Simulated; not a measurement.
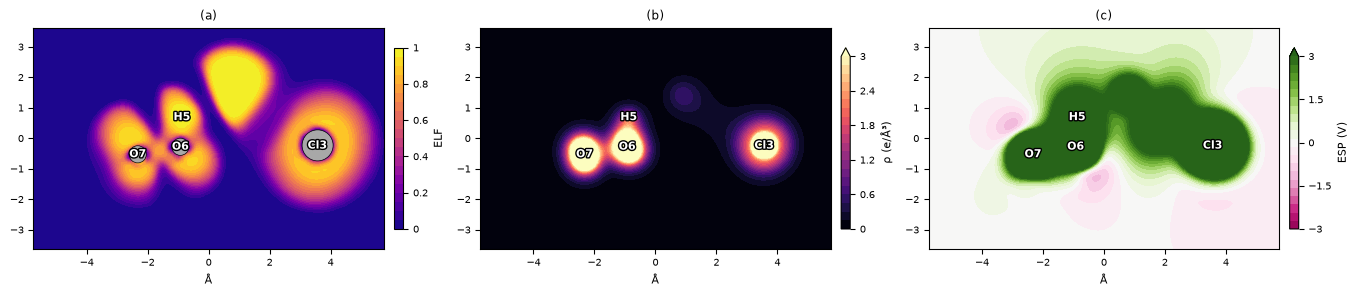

*Cl₂GaH···H₂O₂. (a) ELF; (b) total electron density; (c) electrostatic potential on the plane of atoms H5, O6 and O7. Grey discs cover the atomic cores in the ELF map.*

Theory: RKS CAM-B3LYP/def2-SVP.

The calculation's input:

```
crystal:
  periodic: [false, false, false]
  atoms:
    - { symbol: Ga, position_ang: [-0.1825, -1.2909, -0.0952] }
    - { symbol: H, position_ang: [-1.7135, 0.0227, -0.0172] }
    - { symbol: Cl, position_ang: [-0.0559, -2.191, -1.96] }
    - { symbol: Cl, position_ang: [0.2228, -2.1021, 1.7777] }
    - { symbol: H, position_ang: [-1.0935, 0.7805, -0.0841] }
    - { symbol: O, position_ang: [0.1854, 0.8728, -0.1033] }
    - { symbol: O, position_ang: [1.1764, 1.8706, -0.2146] }
    - { symbol: H, position_ang: [1.4609, 2.0373, 0.6967] }
basis:
  gaussian: { orbitals: def2-SVP }
hamiltonian:
  xc: cam_b3lyp
relax:
  f_tol: 0.15
  max_steps: 25
  restrain:
    - { distance: [0, 5], at: 3.18, k: 30.0 }
    - { distance: [4, 1], at: 1.92, k: 30.0 }
    - { distance: [0, 1], at: 1.53, k: 30.0 }
    - { distance: [4, 5], at: 0.97, k: 30.0 }
output:
  orbitals: {}
```

Run with:

```sh
dft run input.yaml --threads 4 --pin off --max-ram 5120MiB --backend cpu --events-out ev --progress --plain --runs-dir out
```

The fields are those of the relaxed geometry.

> What do the fields say about this system?

- The plane passes through Cl, H and O nuclei.
- O–O (1.42 Å): the density is about 2 e/Å³ at the midpoint; the ELF peaks at about 0.80 between the atoms; a covalent bond.
- O–H (0.97 Å): ρ is about 3.8 e/Å³ halfway; the ELF climbs to about 1 towards the hydrogen, as it does in any bond to H (a covalent bond by its length).
- The ELF also peaks beside Cl3, O6 and O7, away from the bonds: lone-pair regions.
- Outside the dense part of the complex the potential is most negative (−1.2 V) near O7.

The CAM-B3LYP/def2-SVP relaxation behind this (8 atoms in its input) took 39 s of wall time on 4 threads of Arm Neoverse N1, with a peak memory of 0.34 GiB. The host was shared with other jobs. The program was a development build.
